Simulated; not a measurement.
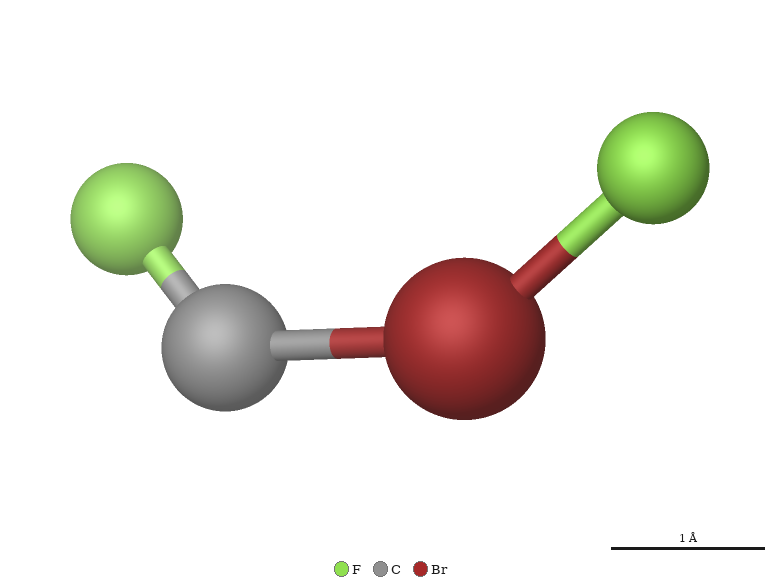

A ball-and-stick model of a molecule. Every bond is drawn as one stick, whatever its order.

State: charge +1, singlet. Computed geometry: PBE0-D4/def2-TZVP optimisation. No frequency run is at hand to confirm it as a minimum.

**Count the atoms of each element.**

CBrF₂⁺, 4 atoms: 1 carbon, 1 bromine and 2 fluorine.

**Which point group does it belong to?**

Cs.

A run of the PBE0-D4/def2-TZVP calculation behind this (4 atoms in its input) took 26 s on 2 threads of Arm Neoverse V2. The host was shared, and the program was a development build.
